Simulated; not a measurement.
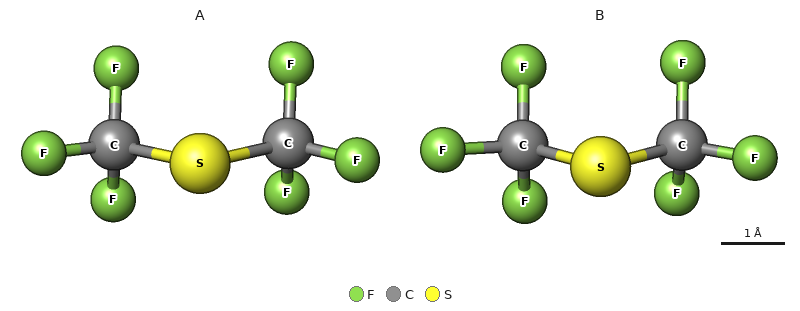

Two geometries of C$_{2}$SF$_{6}$ (coarse preliminary run), drawn at one scale. One is the start of a relaxation, the other its converged end. The picture is a ball-and-stick view, seen face on.

Theory: RKS PBE-D4/def2-SVP. Set-up: force threshold 0.03 eV/Å; at most 200 steps.

Which of the two is the end point?

Answer. Structure A is the relaxed one. The start comes from a force field. After 4 geometry steps the energy has fallen by 0.471 eV. The largest force component goes from 3.1 to 0.017 eV/Å. The atom that moves furthest after the best rigid fit is an F atom (0.19 Å). Largest moves by element: F 0.19 Å, C 0.14 Å, S 0.06 Å. Among the contacts that change: C–S 1.755 → 1.845 Å, C–F 1.426 → 1.343 Å, C–F 1.394 → 1.341 Å, C–F 1.366 → 1.341 Å. Bond angles that change, for instance: F–C–F 103.1° → 109.1°, C–S–C 93.5° → 98.9°, F–C–S 110.1° → 105.9°.

Run time: the run behind this (9 atoms in its input) took 16 s on 2 threads of AMD EPYC 7R13. Launch command: `dft run in.yaml --threads 2 --pin off --events-out ev --progress --plain --max-ram 32768MiB --backend cpu`. The host was shared, and the program was a development build.
